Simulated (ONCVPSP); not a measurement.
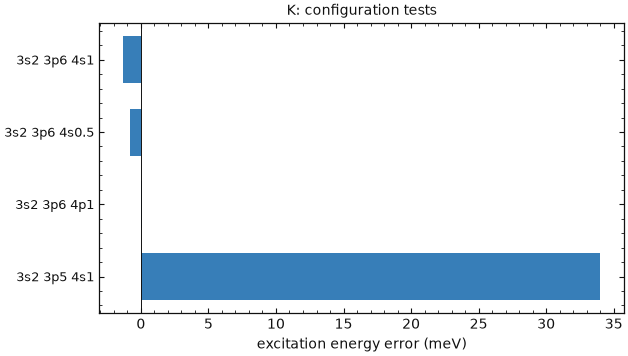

Figure 1. Errors, all-electron minus pseudo, of the energies of valence configurations relative to the unpolarised reference 3s2 3p6.

- Worst configuration: 3s2 3p5 4s1 (charge +1): the error is +34 meV on an all-electron energy of +20.35 eV relative to the reference, or 0.17 %.
- Errors in meV: 3s2 3p6 4s1: -1.3; 3s2 3p6 4s0.5: -0.8; 3s2 3p6 4p1: +0.1; 3s2 3p5 4s1: +34.
- Configurations within 10 meV and within 50 meV: 3 and 4 of 4. The potential isn't sound: its ghost test gives GHOST(-) flagged for s at -627.5 eV; no localised positive-energy state flagged.

# K: pseudopotential generation

Potassium (K, Z = 19), core [Ne], reference valence 3s2 3p6 (an ion of charge +1), valence charge 9. Computed at this level: ONCV potential, BLYP, scalar-relativistic, made with ONCVPSP 4.0.1.

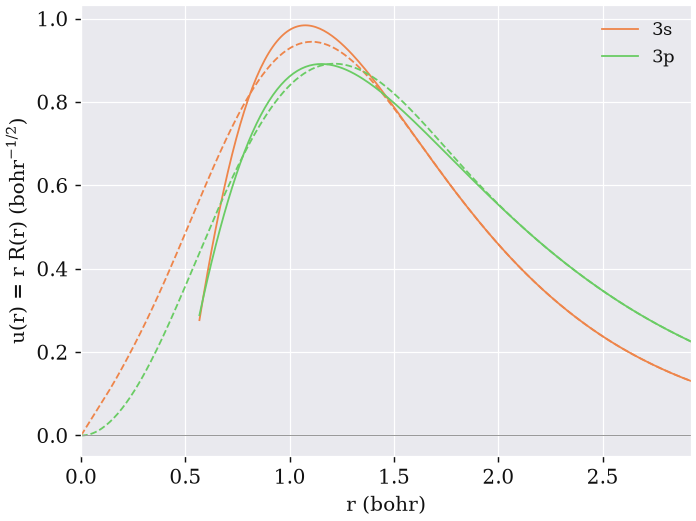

Figure 2. Partial waves u(r) = r R(r), all-electron (solid) and pseudo (dashed). The innermost oscillations of some all-electron curves aren't drawn. Reference configuration 3s2 3p6.

- Matching radii: 3s at 1.85 bohr; 3p at 2.25 bohr. The curves merge smoothly, so the plot gives these only roughly.
- Nodes of the pseudo-waves: 3s has no node; 3p has no node.
- Cutoffs needed: 17 Ha (loose) and 21 Ha (tight), as the cutoffs at which the residual kinetic energy of the hardest occupied pseudo-wave falls to 1 and 0.1 mHa per electron.

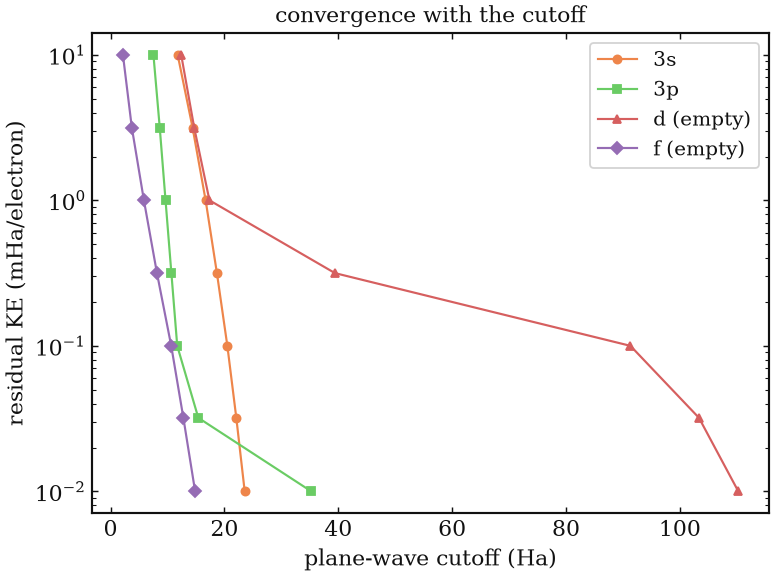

Figure 3. Residual kinetic energy of the pseudo-waves (the first of each channel, and further valence shells) beyond the plane-wave cutoff, as the generator prints it.

- Cutoffs for the occupied states: 17 Ha for 1 mHa and 21 Ha for 0.1 mHa per electron. The first is set by 3s.
- Cutoffs for 1 mHa per electron: d (empty): 17 Ha; 3s: 17 Ha; 3p: 9.7 Ha; f (empty): 5.9 Ha.

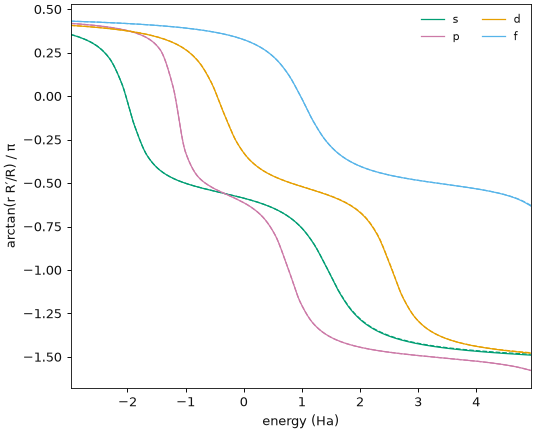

Figure 4. Unwrapped phase arctan(r R′/R) in units of π against energy, all-electron (solid) and pseudo (dashed); the pseudo phase is matched to the all-electron one at the reference energy. Here R(r) is the radial function.

- Ghost states: the plot shows none: the two phases stay within 0.02 rad of each other in all channels drawn. The separate test gives: GHOST(-) flagged for s at -627.5 eV; no localised positive-energy state flagged. The bound ghosts lie below the range of the plot.
- Poles, where the radial function vanishes at the test radius: s: all-electron at -1.0 Ha, pseudo at -1.0 Ha; p: all-electron at -0.7 and 3.2 Ha, pseudo at -0.7 and 3.2 Ha; d: all-electron at 0.8 Ha, pseudo at 0.8 Ha; f: all-electron at 3.3 Ha, pseudo at 3.3 Ha.

Input and output of the run follow.

### Input file
```
# ATOM AND REFERENCE CONFIGURATION
# atsym  z   nc   nv     iexc    psfile
  K 19.00    3    2  -106131      upf
#
#   n    l    f
    1    0    2.00
    2    0    2.00
    2    1    6.00
    3    0    2.00
    3    1    6.00
#
# PSEUDOPOTENTIAL AND OPTIMIZATION
# lmax
    3
#
#   l,   rc,      ep,       ncon, nbas, qcut
    0    1.85    0.00    3    6    7.70
    1    2.25    0.00    4    9    4.90
    2    1.85    0.25    5   10    5.80
    3    2.05    0.34    5    9    5.60
#
# LOCAL POTENTIAL
# lloc, lpopt,  rc(5),   dvloc0
    4    5    1.80    3.00
#
# VANDERBILT-KLEINMAN-BYLANDER PROJECTORs
# l, nproj, debl
    0    2    2.30
    1    3    0.80
    2    2    3.10
    3    2    1.60
#
# MODEL CORE CHARGE
# icmod, fcfact, rcfact
    0    0.00    0.00
#
# LOG DERIVATIVE ANALYSIS
# epsh1, epsh2, depsh
   -3.00    5.00    0.02
#
# OUTPUT GRID
# rlmax, drl
    6.00    0.01
#
# TEST CONFIGURATIONS
# ncnf
    4
# nvcnf
#   n    l    f
    3
    3    0    2.00
    3    1    6.00
    4    0    1.00
#
    3
    3    0    2.00
    3    1    6.00
    4    0    0.50
#
    3
    3    0    2.00
    3    1    6.00
    4    1    1.00
#
    3
    3    0    2.00
    3    1    5.00
    4    0    1.00
#
```

Run as:
```bash
oncvpsp.x < K.dat > K.out
```

### Log (extracts)
```
ONCVPSP  (Optimized Norm-Conservinng Vanderbilt PSeudopotential)
scalar-relativistic version 4.0.1

#   n    l    f        energy (Ha)
    1    0    2.00    -1.2973174E+02
    2    0    2.00    -1.3212223E+01
    2    1    6.00    -1.0526585E+01
    3    0    2.00    -1.5165353E+00
    3    1    6.00    -9.0922239E-01

Reference configufation results
  iterations    27
  all-electron total energy (Ha)   -6.02150007D+02

Begin loop to  construct optimized pseudo wave functions
and semi-local pseudopoentials for all angular momenta

   Wellstate for l =  0  n =  5
     eigenvalue =   0.7835
     asymptotic potential =   1.2835
     half-point radius =  4.3769

Calculating optimized projector #   1

 for l=   0

    Fraction of norm inside rc  0.883976
    Optimizing pswf for qcut=   7.71 a_B^-1,  ecut=  29.69 Ha
    Residual kinetic energy error=  6.65D-08 Ha

    Energy error per electron        Cutoff
         Ha          eV             Ha
         0.01000     0.27211       11.79
         0.00100     0.02721       16.71
         0.00010     0.00272       20.52
         0.00001     0.00027       23.57

Calculating optimized projector #   2

 for l=   0

    Fraction of norm inside rc  0.081545
    Optimizing pswf for qcut=   7.71 a_B^-1,  ecut=  29.69 Ha
    Residual kinetic energy error=  4.69D-08 Ha

    Energy error per electron        Cutoff
         Ha          eV             Ha
         0.01000     0.27211       10.10
         0.00100     0.02721       16.00
         0.00010     0.00272       20.30
         0.00001     0.00027       23.75

WARNING wellstate: negative energy specified for n= 4 l=  1
WARNING scattering state with energy  0.25000000
WARNING will be used for the first projector

   Wellstate for l =  1  n =  5
     eigenvalue =   0.2500
     asymptotic potential =   0.7500
     half-point radius =  7.9946

   Wellstate for l =  1  n =  5
     eigenvalue =   1.0500
     asymptotic potential =   1.5500
     half-point radius =  4.3106

Calculating optimized projector #   1

 for l=   1

    Fraction of norm inside rc  0.905128
    Optimizing pswf for qcut=   4.90 a_B^-1,  ecut=  11.99 Ha
    Residual kinetic energy error=  5.73D-05 Ha

    Energy error per electron        Cutoff
         Ha          eV             Ha
         0.01000     0.27211        7.54
         0.00100     0.02721        9.66
         0.00010     0.00272       11.72
         0.00001     0.00027       35.25

Calculating optimized projector #   2

 for l=   1

    Fraction of norm inside rc  0.062670
    Optimizing pswf for qcut=   4.90 a_B^-1,  ecut=  11.99 Ha
    Residual kinetic energy error=  2.99D-05 Ha

    Energy error per electron        Cutoff
         Ha          eV             Ha
         0.01000     0.27211        6.13
         0.00100     0.02721        8.76
         0.00010     0.00272       10.97
         0.00001     0.00027       15.20

Calculating optimized projector #   3

 for l=   1

    Fraction of norm inside rc  0.170278
    Optimizing pswf for qcut=   4.90 a_B^-1,  ecut=  11.99 Ha
    Residual kinetic energy error=  1.63D-04 Ha

    Energy error per electron        Cutoff
         Ha          eV             Ha
         0.01000     0.27211        7.97
         0.00100     0.02721       10.42
         0.00010     0.00272       12.39
         0.00001     0.00027       20.58

WARNING wellstate: moderately localized bound state found for n= 3 l=  2
WARNING scattering state with energy  0.05000000
WARNING will be used for the first projector

   Wellstate for l =  2  n =  4
     eigenvalue =   0.0500
     asymptotic potential =   0.5500
     half-point radius = 11.0914

   Wellstate for l =  2  n =  5
     eigenvalue =   3.1500
     asymptotic potential =   3.6500
     half-point radius =  2.9366

Calculating optimized projector #   1

 for l=   2

    Fraction of norm inside rc  0.151415
    Optimizing pswf for qcut=   5.81 a_B^-1,  ecut=  16.86 Ha
    Residual kinetic energy error=  1.11D-03 Ha

    Energy error per electron        Cutoff
         Ha          eV             Ha
         0.01000     0.27211       12.41
         0.00100     0.02721       17.38
         0.00010     0.00272       91.32
         0.00001     0.00027      110.26

Calculating optimized projector #   2

 for l=   2

    Fraction of norm inside rc  0.208964
    Optimizing pswf for qcut=   5.81 a_B^-1,  ecut=  16.86 Ha
    Residual kinetic energy error=  6.54D-02 Ha

    Energy error per electron        Cutoff
         Ha          eV             Ha
         0.01000     0.27211       32.03
         0.00100     0.02721      118.82
         0.00010     0.00272      137.07
         0.00001     0.00027      148.09

   Wellstate for l =  3  n =  4
     eigenvalue =   0.3400
     asymptotic potential =   0.8400
     half-point radius =  5.6654

   Wellstate for l =  3  n =  5
     eigenvalue =   1.9400
     asymptotic potential =   2.4400
     half-point radius =  3.6977

Calculating optimized projector #   1

 for l=   3

    Fraction of norm inside rc  0.022955
    Optimizing pswf for qcut=   5.59 a_B^-1,  ecut=  15.64 Ha
    Residual kinetic energy error=  6.68D-06 Ha

    Energy error per electron        Cutoff
         Ha          eV             Ha
         0.01000     0.27211        2.18
         0.00100     0.02721        5.87
         0.00010     0.00272       10.66
         0.00001     0.00027       14.86

Calculating optimized projector #   2

 for l=   3

    Fraction of norm inside rc  0.265989
    Optimizing pswf for qcut=   5.59 a_B^-1,  ecut=  15.64 Ha
    Residual kinetic energy error=  8.36D-04 Ha

    Energy error per electron        Cutoff
         Ha          eV             Ha
         0.01000     0.27211       10.81
         0.00100     0.02721       15.38
         0.00010     0.00272       24.79
         0.00001     0.00027       54.05

Construct Vanderbilt / Kleinmman-Bylander projectors

B matrix Hermiticity error, ll=   0
   1   2   -1.3839E-04

  Orthonormal projector coefficients -3.3920E+01 -1.4200E+00

B matrix Hermiticity error, ll=   1
   1   2   -4.4304E-05
   1   3   -1.0484E-04
   2   3   -1.9243E-05

  Orthonormal projector coefficients -2.6565E+00 -1.8804E+00 -5.0078E-01

B matrix Hermiticity error, ll=   2
   1   2    5.0603E-05

  Orthonormal projector coefficients -7.3150E+00 -3.0888E+00

B matrix Hermiticity error, ll=   3
   1   2    1.4076E-05

  Orthonormal projector coefficients -3.6155E+00 -9.8195E-01

Pseudoatom total energy  -27.951467

Diagnostic tests using Vanderbilt-Kleinman-Bylander pseudopotentials
  1 or more projectors used as specified by nproj input data

   l    rcore       rmatch      e in        delta e   norm test  slope test

   0   1.8537383   1.9100218  -1.5165353   0.0000003   1.0000107   1.0000119
   0   1.8537383   1.9100218   0.7834647   0.0000277   1.0001628   1.0001628

   1   2.2583008   2.3268677  -0.9092224  -0.0000008   1.0000597   1.0000621
   1   2.2583008   2.3268677   0.2500000   0.0000038   1.0001080   1.0001080
   1   2.2583008   2.3268677   1.0500000   0.0000116   1.0001133   1.0001133

   2   1.8537383   1.9100218   0.0500000   0.0000015   1.0000366   1.0000366
   2   1.8537383   1.9100218   3.1500000   0.0000574   1.0000625   1.0000625

   3   2.0521736   2.1144820   0.3400000   0.0000128   1.0000297   1.0000297
   3   2.0521736   2.1144820   1.9400000   0.0000209   1.0001047   1.0001047

 Testing for bound ghosts
   n   l    E NL Schr. Eq   E Basis Diag.   E Cutoff

       0                      -23.061260     37.12  WARNING - GHOST(-)
   1   0       -1.516535       -1.516525     37.12

   2   1       -0.909223       -0.909214     98.25

   3   2       -0.144111       -0.114136    161.23

   4   3       -0.032852        0.281865    116.20

 Testing for highly-localized positive-energy ghosts
       l    <radius>/rc     E Basis Diag.   E Cutoff

Test configuration 0

   n   l     f        eae           eps        diff
   1   0  2.0000 -129.73174451
   2   0  2.0000  -13.21222261
   2   1  6.0000  -10.52658456
   3   0  2.0000   -1.51653529   -1.51653499    3.06D-07
   3   1  6.0000   -0.90922239   -0.90922319   -8.08D-07

    Total energies and differences
      AE_ref= -6.02150007D+02  AE_tst= -6.02150007D+02  dif=  0.00D+00
      PS_ref= -2.79514672D+01  PS_tst= -2.79514672D+01  dif= -3.84D-13
      PSP excitation error=  3.84D-13

Test configuration 1

   n   l     f        eae           eps        diff
   1   0  2.0000 -129.50081049
   2   0  2.0000  -12.98175582
   2   1  6.0000  -10.29611548
   3   0  2.0000   -1.28828325   -1.28820067    8.26D-05
   3   1  6.0000   -0.68252953   -0.68249799    3.15D-05
   4   0  1.0000   -0.08250219   -0.08247494    2.73D-05

    Total energies and differences
      AE_ref= -6.02150007D+02  AE_tst= -6.02310185D+02  dif= -1.60D-01
      PS_ref= -2.79514672D+01  PS_tst= -2.81115960D+01  dif= -1.60D-01
      PSP excitation error= -4.89D-05

Test configuration 2

   n   l     f        eae           eps        diff
   1   0  2.0000 -129.60755144
   2   0  2.0000  -13.08832113
   2   1  6.0000  -10.40268236
   3   0  2.0000   -1.39403618   -1.39397489    6.13D-05
   3   1  6.0000   -0.78772563   -0.78769576    2.99D-05
   4   0  0.5000   -0.15935001   -0.15929814    5.19D-05

    Total energies and differences
      AE_ref= -6.02150007D+02  AE_tst= -6.02250084D+02  dif= -1.00D-01
      PS_ref= -2.79514672D+01  PS_tst= -2.80515140D+01  dif= -1.00D-01
      PSP excitation error= -3.05D-05

Test configuration 3

   n   l     f        eae           eps        diff
   1   0  2.0000 -129.55616962
   2   0  2.0000  -13.03720417
   2   1  6.0000  -10.35149876
   3   0  2.0000   -1.34311545   -1.34310086    1.46D-05
   3   1  6.0000   -0.73655576   -0.73657630   -2.05D-05
   4   1  1.0000   -0.04547935   -0.04547966   -3.12D-07

    Total energies and differences
      AE_ref= -6.02150007D+02  AE_tst= -6.02249625D+02  dif= -9.96D-02
      PS_ref= -2.79514672D+01  PS_tst= -2.80510883D+01  dif= -9.96D-02
      PSP excitation error=  3.31D-06

Test configuration 4

   n   l     f        eae           eps        diff
   1   0  2.0000 -130.08162909
   2   0  2.0000  -13.54287231
   2   1  6.0000  -10.85975316
   3   0  2.0000   -1.77100681   -1.77025068    7.56D-04
   3   1  5.0000   -1.14677290   -1.14358684    3.19D-03
   4   0  1.0000   -0.31605905   -0.31602559    3.35D-05

    Total energies and differences
      AE_ref= -6.02150007D+02  AE_tst= -6.01402146D+02  dif=  7.48D-01
      PS_ref= -2.79514672D+01  PS_tst= -2.72048546D+01  dif=  7.47D-01
      PSP excitation error=  1.25D-03
```

### Summary

- outcome: generated, with a ghost state
- cutoffs needed: 17 Ha and 21 Ha (the cutoffs at which the residual kinetic energy of the hardest occupied pseudo-wave falls to 1 and 0.1 mHa per electron)
- ghost test: GHOST(-) flagged for s at -627.5 eV; no localised positive-energy state flagged
- largest excitation error: +34 meV (all-electron minus pseudo) for 3s2 3p5 4s1, out of 4 test configurations
- range over which the phases arctan(r R′/R) at the test radius agree within 0.05 rad (a looser test near the poles than one of phase shifts): s: over the whole range computed; p: over the whole range computed; d: over the whole range computed; f: over the whole range computed
- hardware: 1 CPU thread, shared host
- wall time: 4.1 s

### Notes

The potential has a bound ghost state, so it can't be used as it stands. Warnings of the program, in the generation or the tests: wellstate: moderately localized bound state found for n= 3 l= 2; wellstate: negative energy specified for n= 4 l= 1.
